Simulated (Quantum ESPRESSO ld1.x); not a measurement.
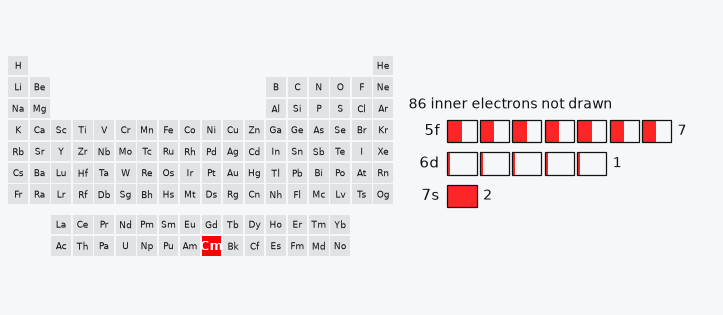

Figure 1. Left, the place of curium in the periodic table; right, the outer shells as the input fills them: a box for each of the 2l + 1 orbitals, shaded by the share of the shell that is filled, with the electron count at the right.

## Cm: atomic calculation

- system: atomic curium (Cm) in the configuration [Rn] 5f7 6d1 7s2 (5f5/2: 6, 5f7/2: 1, 6d3/2: 1).
- method: Dirac Kohn-Sham, PBE, spin-unpolarised, spherical densities, point nucleus (Quantum ESPRESSO ld1.x 7.5)

**Key numbers**

- outcome: converged
- total energy: −31366.5483 hartree
- kinetic energy: 39504.8763 hartree
- electron–nucleus energy: −81965.1659 hartree
- Hartree energy: 11612.3336 hartree
- exchange–correlation energy: −518.592379 hartree
- radius at density 0.001 e/bohr³: 5.21 bohr
- SCF iterations: 36
- hardware: 1 CPU thread, shared host
- wall time: 1.2 s

**Input file**
```
 &input
    zed=96.0,
    iswitch=1,
    rel=2,
    dft='PBE',
    config='[Rn] 5f7 6d1 7s2',
    rel_dist='energy',
    verbosity='high',
    lsmall=.true.,
    prefix='ld1',
    max_out_wfc=37,
    file_charge='ld1.rho',
 /
```

**The program's output**
```
     Program LD1 v.7.5 starts

 classical turning point too close to mesh           7           0          -1
 classical turning point too close to mesh           5           3           3
 classical turning point too close to mesh           5           3          -4
 classical turning point too close to mesh           6           2           2
 classical turning point too close to mesh           6           2          -3
 state nlj           6           2   1.5000000000000000       not converged
 state nlj           6           2   2.5000000000000000       not converged
 state nlj           5           3   2.5000000000000000       not converged
 state nlj           5           3   3.5000000000000000       not converged
 state nlj           6           2   1.5000000000000000       not converged
 state nlj           6           2   2.5000000000000000       not converged
     --------------------------- All-electron run ----------------------------

     dirac relativistic calculation

     atomic number is 96.00
     dft =PBE   lsd =0 sic =0 latt =0  beta=0.20 tr2=1.0E-14
     Exchange-correlation= PBE
                           (   1   4   3   4   0   0   0)
     mesh =2147 r(mesh) =  99.84828 a.u. xmin = -8.00 dx = 0.00800
     1 Ry =  13.60569312 eV, c = 137.03599908

     n l j   nl                  e(Ry)          e(Ha)          e(eV)
     Spin orbit split results
     1 0 0.5 1S 1( 2.00)   -9454.997055059   -4727.498527529-128641.7884099
     2 0 0.5 2S 1( 2.00)   -1794.916975186    -897.458487593 -24421.0895456
     2 1 0.5 2P 1( 2.00)   -1732.346084603    -866.173042302 -23569.7692099
     2 1 1.5 2P 1( 4.00)   -1383.622749354    -691.811374677 -18825.1465257
     3 0 0.5 3S 1( 2.00)    -459.362731826    -229.681365913  -6249.9483614
     3 1 0.5 3P 1( 2.00)    -431.065339255    -215.532669628  -5864.9427219
     3 1 1.5 3P 1( 4.00)    -349.803949593    -174.901974796  -4759.3251914
     4 0 0.5 4S 1( 2.00)    -120.085073204     -60.042536602  -1633.8406547
     4 1 0.5 4P 1( 2.00)    -107.203622586     -53.601811293  -1458.5795906
     4 1 1.5 4P 1( 4.00)     -85.562570675     -42.781285337  -1164.1380794
     3 2 1.5 3D 1( 4.00)    -306.058041821    -153.029020910  -4164.1317948
     3 2 2.5 3D 1( 6.00)    -290.002913925    -145.001456963  -3945.6906516
     5 0 0.5 5S 1( 2.00)     -27.306670437     -13.653335218   -371.5261782
     5 1 0.5 5P 1( 2.00)     -22.154219102     -11.077109551   -301.4235065
     5 1 1.5 5P 1( 4.00)     -16.770218950      -8.385109475   -228.1704526
     4 2 1.5 4D 1( 4.00)     -65.387004254     -32.693502127   -889.6355141
     4 2 2.5 4D 1( 6.00)     -61.471494719     -30.735747359   -836.3622930
     6 0 0.5 6S 1( 2.00)      -4.063620967      -2.031810483    -55.2883798
     5 2 1.5 5D 1( 4.00)      -9.276942753      -4.638471376   -126.2192362
     5 2 2.5 5D 1( 6.00)      -8.474210165      -4.237105082   -115.2975030
     4 3 2.5 4F 1( 6.00)     -34.908811202     -17.454405601   -474.9585725
     4 3 3.5 4F 1( 8.00)     -33.851724681     -16.925862340   -460.5761777
     6 1 0.5 6P 1( 2.00)      -2.545775680      -1.272887840    -34.6370427
     6 1 1.5 6P 1( 4.00)      -1.678641753      -0.839320876    -22.8390845
     5 3 2.5 5F 1( 6.00)      -0.506632326      -0.253316163     -6.8930840
     5 3 3.5 5F 1( 1.00)      -0.405302342      -0.202651171     -5.5144193
     6 2 1.5 6D 1( 1.00)      -0.163925345      -0.081962672     -2.2303179
     6 2 2.5 6D 1( 0.00)      -0.123349878      -0.061674939     -1.6782606
     7 0 0.5 7S 1( 2.00)      -0.326824698      -0.163412349     -4.4466765
     Averaged results
     1 0     1S 1( 2.00)   -9454.997055059   -4727.498527529-128641.7884099
     2 0     2S 1( 2.00)   -1794.916975186    -897.458487593 -24421.0895456
     2 1     2P 1( 6.00)   -1499.863861104    -749.931930552 -20406.6874204
     3 0     3S 1( 2.00)    -459.362731826    -229.681365913  -6249.9483614
     3 1     3P 1( 6.00)    -376.891079480    -188.445539740  -5127.8643682
     4 0     4S 1( 2.00)    -120.085073204     -60.042536602  -1633.8406547
     4 1     4P 1( 6.00)     -92.776254645     -46.388127323  -1262.2852498
     3 2     3D 1(10.00)    -296.424965083    -148.212482542  -4033.0671089
     5 0     5S 1( 2.00)     -27.306670437     -13.653335218   -371.5261782
     5 1     5P 1( 6.00)     -18.564885667      -9.282442834   -252.5881373
     4 2     4D 1(10.00)     -63.037698533     -31.518849266   -857.6715814
     6 0     6S 1( 2.00)      -4.063620967      -2.031810483    -55.2883798
     5 2     5D 1(10.00)      -8.795303200      -4.397651600   -119.6661963
     4 3     4F 1(14.00)     -34.304761761     -17.152380881   -466.7400612
     6 1     6P 1( 6.00)      -1.967686395      -0.983843197    -26.7717373
     5 3     5F 1( 7.00)      -0.448729478      -0.224364739     -6.1052756
     6 2     6D 1( 1.00)      -0.139580065      -0.069790033     -1.8990835
     7 0     7S 1( 2.00)      -0.326824698      -0.163412349     -4.4466765

     final scf error:  3.8E-15 reached in  36 iterations

     Etot =  -62733.096699 Ry,  -31366.548349 Ha, -853527.262337 eV

     Ekin =   79009.752593 Ry,   39504.876296 Ha, 1074982.447500 eV
     Encl = -163930.331802 Ry,  -81965.165901 Ha,-2230385.788043 eV
     Eh   =   23224.667269 Ry,   11612.333635 Ha,  315987.695749 eV
     Exc  =   -1037.184759 Ry,    -518.592380 Ha,  -14111.617543 eV

     normalization and overlap integrals

     s(1S/1S) =  1.000000  <r> =   0.0128  <r2> =    0.0002  r(max) =   0.0075
     LC norm =  0.85868431 + SC norm =  0.14131569 =  1.00000000
     s(1S/2S) = -0.000000
     s(1S/3S) = -0.000000
     s(1S/4S) =  0.000000
     s(1S/5S) = -0.000000
     s(1S/6S) = -0.000000
     s(1S/7S) = -0.000000
     s(2S/2S) =  1.000000  <r> =   0.0528  <r2> =    0.0034  r(max) =   0.0450
     LC norm =  0.96642338 + SC norm =  0.03357662 =  1.00000000
     s(2S/3S) = -0.000000
     s(2S/4S) = -0.000000
     s(2S/5S) =  0.000000
     s(2S/6S) =  0.000000
     s(2S/7S) =  0.000000
     s(2P/2P) =  1.000000  <r> =   0.0425  <r2> =    0.0023  r(max) =   0.0327
     LC norm =  0.96631324 + SC norm =  0.03368676 =  1.00000000
     s(2P/3P) =  0.000000
     s(2P/4P) =  0.000000
     s(2P/5P) =  0.000000
     s(2P/6P) =  0.000000
     s(2P/2P) =  1.000000  <r> =   0.0533  <r2> =    0.0035  r(max) =   0.0416
     LC norm =  0.97206012 + SC norm =  0.02793988 =  1.00000000
     s(2P/3P) =  0.000000
     s(2P/4P) =  0.000000
     s(2P/5P) =  0.000000
     s(2P/6P) =  0.000000
     s(3S/3S) =  1.000000  <r> =   0.1378  <r2> =    0.0219  r(max) =   0.1284
     LC norm =  0.98840821 + SC norm =  0.01159179 =  1.00000000
     s(3S/4S) =  0.000000
     s(3S/5S) =  0.000000
     s(3S/6S) =  0.000000
     s(3S/7S) =  0.000000
     s(3P/3P) =  1.000000  <r> =   0.1292  <r2> =    0.0196  r(max) =   0.1186
     LC norm =  0.98846069 + SC norm =  0.01153931 =  1.00000000
     s(3P/4P) =  0.000000
     s(3P/5P) =  0.000000
     s(3P/6P) =  0.000000
     s(3P/3P) =  1.000000  <r> =   0.1486  <r2> =    0.0257  r(max) =   0.1369
     LC norm =  0.99015576 + SC norm =  0.00984424 =  1.00000000
     s(3P/4P) =  0.000000
     s(3P/5P) =  0.000000
     s(3P/6P) =  0.000000
     s(4S/4S) =  1.000000  <r> =   0.2984  <r2> =    0.1007  r(max) =   0.2858
     LC norm =  0.99572408 + SC norm =  0.00427592 =  1.00000000
     s(4S/5S) =  0.000000
     s(4S/6S) =  0.000000
     s(4S/7S) =  0.000000
     s(4P/4P) =  1.000000  <r> =   0.2961  <r2> =    0.1000  r(max) =   0.2813
     LC norm =  0.99583107 + SC norm =  0.00416893 =  1.00000000
     s(4P/5P) =  0.000000
     s(4P/6P) =  0.000000
     s(4P/4P) =  1.000000  <r> =   0.3337  <r2> =    0.1265  r(max) =   0.3172
     LC norm =  0.99648223 + SC norm =  0.00351777 =  1.00000000
     s(4P/5P) =  0.000000
     s(4P/6P) =  0.000000
     s(3D/3D) =  1.000000  <r> =   0.1278  <r2> =    0.0192  r(max) =   0.1060
     LC norm =  0.99026128 + SC norm =  0.00973872 =  1.00000000
     s(3D/4D) =  0.000000
     s(3D/5D) =  0.000000
     s(3D/6D) =  0.000000
     s(3D/3D) =  1.000000  <r> =   0.1334  <r2> =    0.0208  r(max) =   0.1103
     LC norm =  0.99067233 + SC norm =  0.00932767 =  1.00000000
     s(3D/4D) =  0.000000
     s(3D/5D) =  0.000000
     s(3D/6D) =  0.000000
     s(5S/5S) =  1.000000  <r> =   0.6137  <r2> =    0.4211  r(max) =   0.5872
     LC norm =  0.99856718 + SC norm =  0.00143282 =  1.00000000
     s(5S/6S) =  0.000000
     s(5S/7S) =  0.000000
     s(5P/5P) =  1.000000  <r> =   0.6353  <r2> =    0.4533  r(max) =   0.6015
     LC norm =  0.99866849 + SC norm =  0.00133151 =  1.00000000
     s(5P/6P) =  0.000000
     s(5P/5P) =  1.000000  <r> =   0.7150  <r2> =    0.5739  r(max) =   0.6728
     LC norm =  0.99890315 + SC norm =  0.00109685 =  1.00000000
     s(5P/6P) =  0.000000
     s(4D/4D) =  1.000000  <r> =   0.3287  <r2> =    0.1245  r(max) =   0.3047
     LC norm =  0.99669623 + SC norm =  0.00330377 =  1.00000000
     s(4D/5D) =  0.000000
     s(4D/6D) =  0.000000
     s(4D/4D) =  1.000000  <r> =   0.3397  <r2> =    0.1327  r(max) =   0.3146
     LC norm =  0.99684974 + SC norm =  0.00315026 =  1.00000000
     s(4D/5D) = -0.000000
     s(4D/6D) = -0.000000
     s(6S/6S) =  1.000000  <r> =   1.3485  <r2> =    2.0325  r(max) =   1.2357
     LC norm =  0.99964889 + SC norm =  0.00035111 =  1.00000000
     s(6S/7S) =  0.000000
     s(5D/5D) =  1.000000  <r> =   0.7900  <r2> =    0.7087  r(max) =   0.7172
     LC norm =  0.99910794 + SC norm =  0.00089206 =  1.00000000
     s(5D/6D) =  0.000000
     s(5D/5D) =  1.000000  <r> =   0.8176  <r2> =    0.7593  r(max) =   0.7406
     LC norm =  0.99915951 + SC norm =  0.00084049 =  1.00000000
     s(5D/6D) = -0.000000
     s(4F/4F) =  1.000000  <r> =   0.3250  <r2> =    0.1232  r(max) =   0.2639
     LC norm =  0.99719152 + SC norm =  0.00280848 =  1.00000000
     s(4F/5F) =  0.000000
     s(4F/4F) =  1.000000  <r> =   0.3304  <r2> =    0.1271  r(max) =   0.2681
     LC norm =  0.99725469 + SC norm =  0.00274531 =  1.00000000
     s(4F/5F) = -0.000000
     s(6P/6P) =  1.000000  <r> =   1.5048  <r2> =    2.5489  r(max) =   1.3386
     LC norm =  0.99971991 + SC norm =  0.00028009 =  1.00000000
     s(6P/6P) =  1.000000  <r> =   1.7628  <r2> =    3.5095  r(max) =   1.5460
     LC norm =  0.99979662 + SC norm =  0.00020338 =  1.00000000
     s(5F/5F) =  1.000000  <r> =   1.2227  <r2> =    1.8517  r(max) =   0.9118
     LC norm =  0.99958356 + SC norm =  0.00041644 =  1.00000000
     s(5F/5F) =  1.000000  <r> =   1.2660  <r2> =    2.0030  r(max) =   0.9265
     LC norm =  0.99960511 + SC norm =  0.00039489 =  1.00000000
     s(6D/6D) =  1.000000  <r> =   3.0882  <r2> =   11.6663  r(max) =   2.1807
     LC norm =  0.99993320 + SC norm =  0.00006680 =  1.00000000
     s(6D/6D) =  1.000000  <r> =   3.3873  <r2> =   14.1632  r(max) =   2.3435
     LC norm =  0.99994458 + SC norm =  0.00005542 =  1.00000000
     s(7S/7S) =  1.000000  <r> =   3.8504  <r2> =   16.8259  r(max) =   3.2532
     LC norm =  0.99996101 + SC norm =  0.00003899 =  1.00000000

     LC charge = 95.16498998 + SC charge =  0.83501002 = 96.00000000

     ------------------------ End of All-electron run ------------------------
```

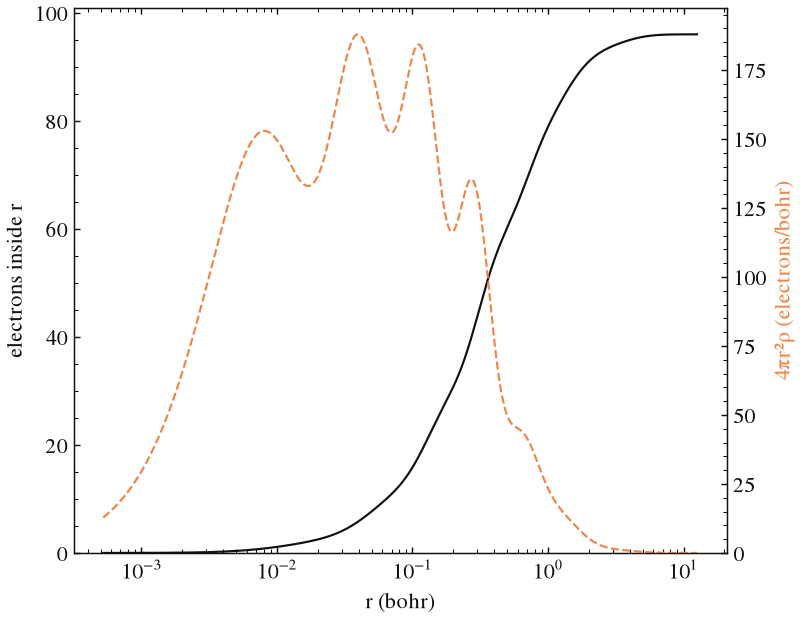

Figure 2. The number of electrons inside radius r (solid) and the radial density 4πr²ρ (dashed). The count levels off at 96 electrons. Half of them lie within 0.335 bohr, 90 % within 1.45 bohr and 99 % within 4.12 bohr. The radial density has minima at 0.0170, 0.0694 and 0.195 bohr, where the count stands at 2.1, 10.8 and 30.1; these part the shells that the density resolves.

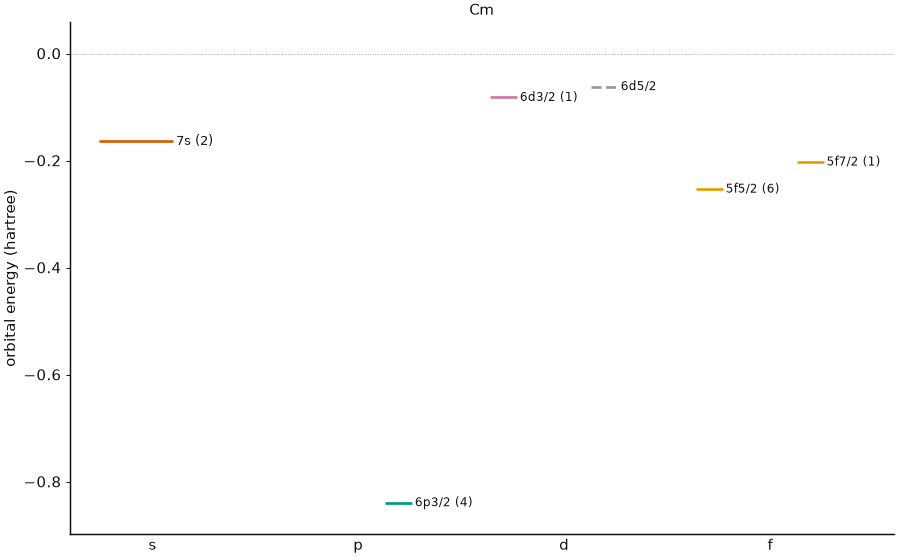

Figure 3. The outer levels are drawn by angular momentum (occupations in brackets, the lower j at the left of each column, empty levels dashed). The highest occupied level is 6d3/2 at −0.0820 hartree. From the top down the occupied levels run 6d3/2 (−0.0820 hartree), 7s (−0.163 hartree), 5f7/2 (−0.203 hartree), 5f5/2 (−0.253 hartree), 6p3/2 (−0.839 hartree). The lowest empty level drawn is 6d5/2 at −0.0617 hartree. Spin-orbit splittings: 6d 0.0203 hartree, 5f 0.0507 hartree. The open 5f shell lies under a filled one.

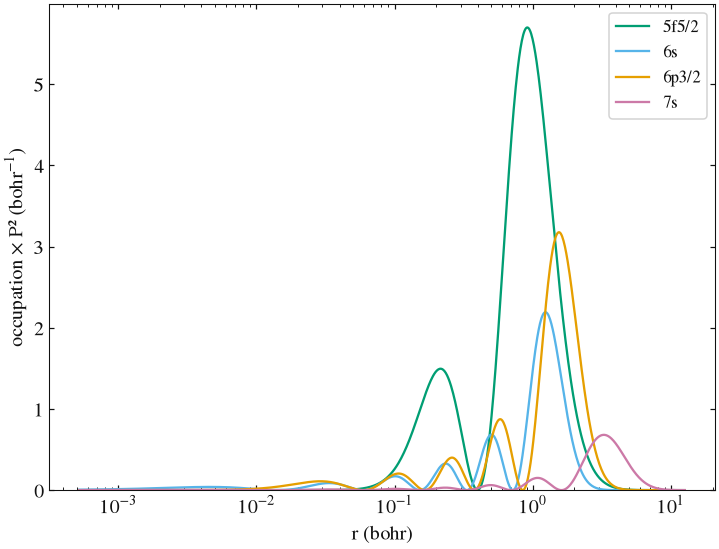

Figure 4. The radial probability densities P² (large components) of 6p3/2, 6s, 7s and 5f5/2, each times its occupation. 5f5/2: outer maximum at 0.912 bohr, ⟨r⟩ = 1.22 bohr, 1 node, eigenvalue −6.89 eV; 6s: outer maximum at 1.24 bohr, ⟨r⟩ = 1.35 bohr, 5 nodes, eigenvalue −55.3 eV; 6p3/2: outer maximum at 1.55 bohr, ⟨r⟩ = 1.76 bohr, 4 nodes, eigenvalue −22.8 eV; 7s: outer maximum at 3.25 bohr, ⟨r⟩ = 3.85 bohr, 6 nodes, eigenvalue −4.45 eV.
